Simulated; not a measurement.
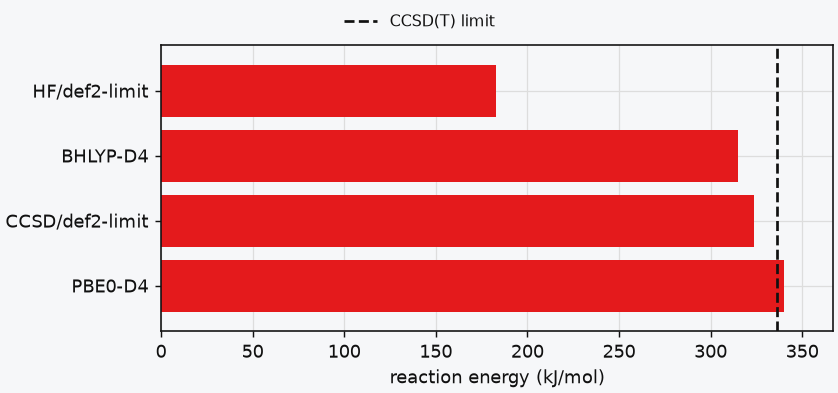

Electronic reaction energy of CH₈BNSi (B[SiH2]CN) → BSiNH₆ (B[SiH2]N) + CH₂ ([CH2]) [triplet] (SMILES in brackets) at several levels (functionals in def2-TZVPP unless a basis is named), isolated molecules at PBE0-D4 triple-zeta geometries, minima by their frequencies, no zero-point or thermal terms. The line is frozen-core CCSD(T) at the basis limit (MP2 extrapolated from triple and quadruple zeta, plus CCSD(T) less MP2 in a smaller set). The limit lies 9.6 kJ/mol from CCSD(T)/def2-TZVPP, so the line itself is uncertain by a part of that.

**What range do the values span, the line included?**

From 183.0 kJ/mol (HF/def2-limit) to 339.9 kJ/mol (PBE0-D4).

**What do zero-point energy and temperature add?**

Zero-point change −29.5 kJ/mol; at 298.15 K and 1 bar the CCSD(T) limit plus thermal terms gives an enthalpy of reaction of 312.9 and a free energy of 266.5 kJ/mol (harmonic PBE0-D4 modes, ideal gas).

Known limits of this run: one conformer of each flexible molecule; other spin states of the triplet species weren't compared here.
